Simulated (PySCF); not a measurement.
BH$_{9}$N$_{2}$Si$_{2}$

```yaml
atoms:
  - { symbol: N, position_ang: [-1.8468, -1.3808, -0.0737] }
  - { symbol: Si, position_ang: [-1.4840, 0.2647, 0.3343] }
  - { symbol: B, position_ang: [0.4694, 0.5011, 0.2873] }
  - { symbol: N, position_ang: [1.0334, 1.3754, 1.2016] }
  - { symbol: Si, position_ang: [1.6778, -0.3978, -0.9831] }
  - { symbol: H, position_ang: [-1.3560, -1.7987, -0.8475] }
  - { symbol: H, position_ang: [-2.8110, -1.6710, -0.0963] }
  - { symbol: H, position_ang: [-2.1504, 0.4155, 1.6464] }
  - { symbol: H, position_ang: [-2.2225, 1.2391, -0.5185] }
  - { symbol: H, position_ang: [0.5104, 1.8842, 1.8983] }
  - { symbol: H, position_ang: [2.0209, 1.5769, 1.2609] }
  - { symbol: H, position_ang: [1.4119, -0.0725, -2.3981] }
  - { symbol: H, position_ang: [1.6390, -1.8709, -0.9341] }
  - { symbol: H, position_ang: [3.1072, -0.0657, -0.7996] }
```

Geometry: GFN2-xTB.

Level of theory: PySCF, PBE0/pcSseg-1, SCF density, gas phase, non-relativistic.

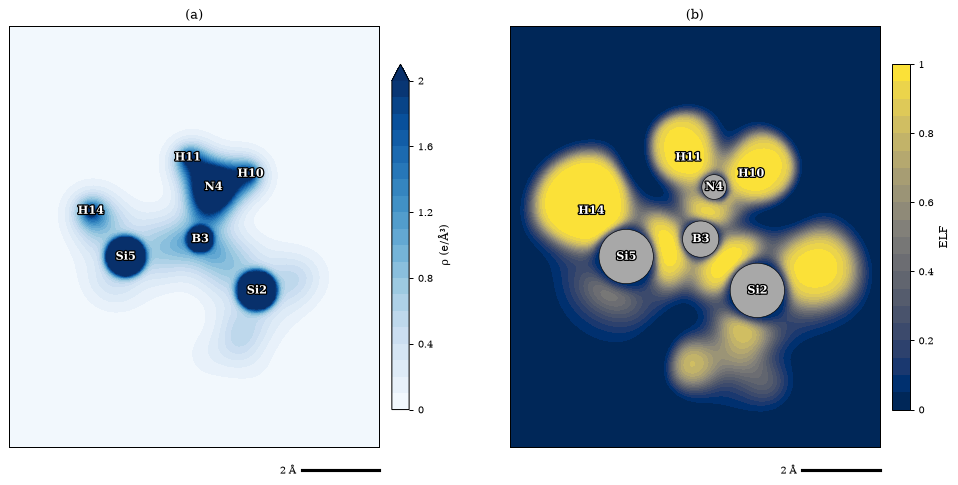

Figure 1. (a) electron density; (b) electron localisation function on the plane of atoms Si2, B3 and N4. Grey discs cover the atomic cores in the ELF map.

> What do the fields say about this system?

- The section cuts through Si, B, N and H sites.
- B–N (1.39 Å): ρ is about 2 e/Å³ halfway; the ELF peaks at about 0.90 between the atoms: a short, strongly polar bond.
- Si–B (1.97 Å): the density is about 0.85 e/Å³ at the midpoint; the ELF peaks at about 1 between the atoms, as expected for localised, covalent bonding.
- N–H (1.01 Å): ρ at the midpoint is about 2.9 e/Å³; the ELF climbs to about 1 towards the hydrogen, as it does in any bond to H; an ordinary covalent bond to hydrogen.
- Si–H (1.48 Å): ρ is about 0.77 e/Å³ halfway; the ELF climbs to about 1 towards the hydrogen.

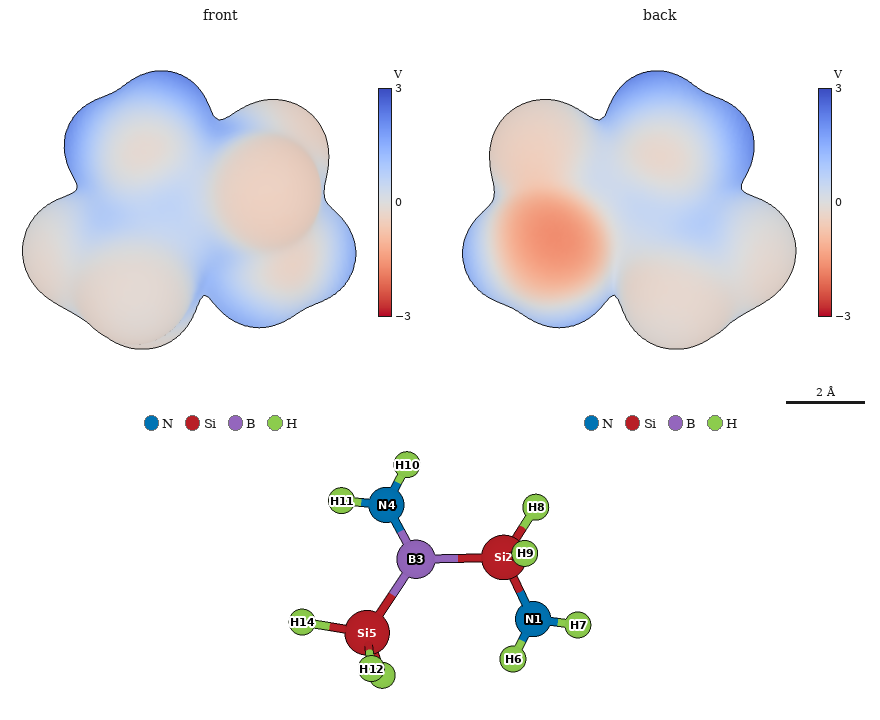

Figure 2. The electrostatic potential painted on the density surface at 0.002 e/bohr³, seen from the front and from behind; red is negative and blue positive. The bare structure is drawn below in the same view.

> Which sites attract a positive test charge, and which a negative one?

A positive charge is drawn to the negative regions and a negative charge to the positive ones. The most negative region (about −1.6 V) lies over N1, the most positive (about +2.0 V) over H10 and H11. N1 is a likely acceptor of a hydrogen bond.

> What dipole moment does the calculation give?

Its dipole moment is 1.77 D.

The PBE0/pcSseg-1 NMR shielding run behind this (14 atoms in its input) took 17 s of wall time on one thread of Arm Neoverse V2, with a peak memory of 0.7 GiB. The host was shared with other jobs, which can slow a run.
